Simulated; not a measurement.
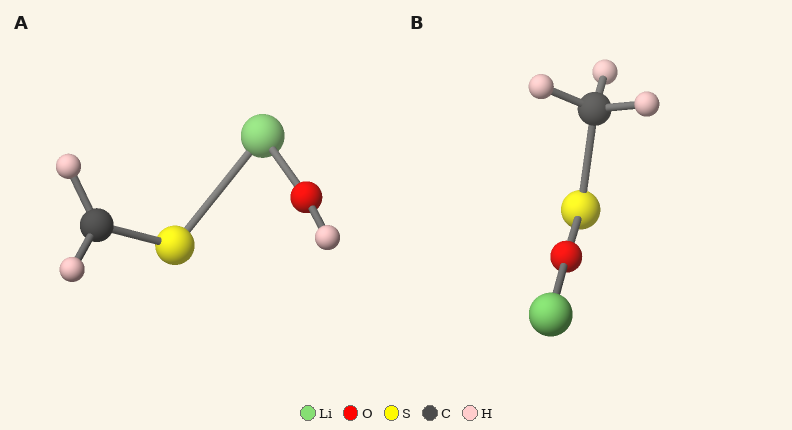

2 stationary structures of one formula. Geometries: PBE0-D4/def2-TZVP. Electronic energies: RHF-CCSD(T) (frozen core)/def2-TZVPP, without zero-point energy. No frequency run is at hand to confirm each as a minimum. Each is one conformer, not always the lowest.

Which structure is the most stable?

B is lowest (Cs); A lies 6.1 kcal/mol above it (C1).

Give E(B) − E(A) in kcal/mol at these levels too: PBE0-D4/def2-TZVP; B3LYP-D4/def2-TZVPP; r2SCAN-D4/def2-TZVPP; PBE0-D4/def2-TZVPP; ωB97M-V/def2-TZVPP; RHF-CCSD(T) (frozen core)/def2-TZVPP; PBE-D4/def2-TZVPP.

| level | E(B) − E(A) (kcal/mol) |
| --- | --- |
| PBE0-D4/def2-TZVP | −9.3 |
| B3LYP-D4/def2-TZVPP | −5.2 |
| r2SCAN-D4/def2-TZVPP | −5.0 |
| PBE0-D4/def2-TZVPP | −8.6 |
| ωB97M-V/def2-TZVPP | −9.0 |
| RHF-CCSD(T) (frozen core)/def2-TZVPP | −6.1 |
| PBE-D4/def2-TZVPP | −3.2 |

Timing: 14 timed runs behind this (inputs of 7 atoms) took 1.9 to 45 s of wall time each (median 4.3 s), on 2 threads of Arm Neoverse V1. The hosts were shared, so the times are rough. The program was a development build.
